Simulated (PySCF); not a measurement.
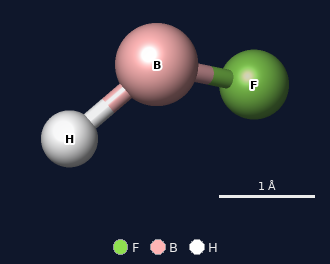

**Figure 1.** The structure (ball-and-stick view, seen at a tilt). Bond lengths as drawn: B–F 1.30 Å and B–H 1.21 Å.

BHF: single-point calculation

The run: single-point calculation of BHF, multiplicity 2. Method and program: TPSS/def2-TZVPP, UKS (PySCF 2.14.0).

The geometry was optimised with PBE0-D4/def2-TZVP.

Input (input.py)
```python
from pyscf import gto, dft

system = gto.M(
    atom='''
F      2.174840     0.868726    -0.693461
B      0.008509    -0.038473     0.032199
H     -0.101153    -1.805036     1.469338
''',
    basis='def2-tzvpp',
    spin=1,
    charge=0,
    max_memory=1860,
    unit='bohr',
    verbose=3,
)

mf = dft.UKS(system)
mf.xc = 'tpss'
mf.grids.level = 5
mf.conv_tol = 1e-10
mf.kernel()
if not mf.converged:
    mf = mf.newton().run(mf.mo_coeff, mf.mo_occ)

e_tot = mf.e_tot
print('E(%s) = %.9f' % ('TPSS', e_tot))
```

Hardware: 1 thread of Arm Neoverse V1, 24 GiB of memory available, shared host.

Run as:
```bash
OMP_NUM_THREADS=1 python input.py
```

Output
```
[file] SyntaxWarning: invalid escape sequence '\W'
  S = {(paw_set(r)[0], bool(re.search(r"spin_orbit\W+true|paw_fr", str((r.get("files") or {}).get("input") or "")) or re.search("(?i)spin.orbit\W+(value\W+)?(true|yes)|value\W+spin-orbit", json.dumps(r.get("inputs"), default=str)))) for r in records}

WARN: HOMO -0.161267822809254 >= LUMO -0.161267822809254

converged SCF energy = -125.321907570636  <S^2> = 0.75235456  2S+1 = 2.0023532
E(TPSS) = -125.321907571
```

Results in brief

- outcome: converged
- total energy: −125.321908 hartree
- basis functions: 76
- ⟨S²⟩: 0.752
- dipole moment: 0.56 D
- wall time: 23 s
- peak memory: 0.4 GiB
